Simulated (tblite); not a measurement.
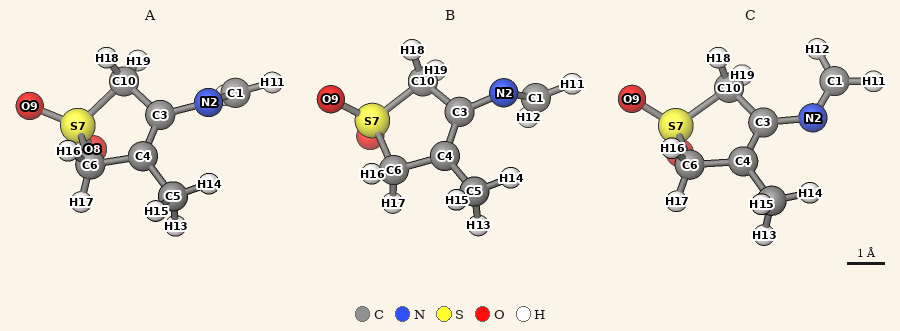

3 geometries from one relaxation of C$_{6}$H$_{9}$NO$_{2}$S, in shuffled order. The picture is a ball-and-stick view, seen at a tilt.

Computed with GFN2-xTB geometry optimisation, gas phase (tblite 0.8.0). 

Question: Order the frames from highest to lowest energy.

Answer: B, A, C. They are steps 0, 97, 189, at +10.9 kcal/mol, +1.96 kcal/mol relative to the last. H12 moves most after the best rigid fit: 2.00 Å. By element the largest moves are H 2.00 Å, N 0.86 Å, O 0.57 Å, C 0.47 Å, S 0.22 Å. Among the contacts that change: S7–C10 1.775 → 1.824 Å, C6–S7 1.783 → 1.831 Å, C1–N2 1.307 → 1.262 Å, S7–O8 1.457 → 1.434 Å. Bond angles that change, for instance: C1–N2–C3 114.4° → 123.5°, N2–C3–C10 119.4° → 124.2°, C6–S7–C10 98.7° → 94.3°. Groups turn about N2–C3 by about 90°, C6–S7 by about 25°, C4–C6 by about 20°. After 189 geometry steps the energy has fallen by 10.9 kcal/mol.

The GFN2-xTB geometry optimisation behind this (19 atoms in its input) needed 1.8 s of wall time on one thread of Intel Xeon Platinum 8375C, with a peak memory of 0.18 GiB. The host was shared with other jobs.
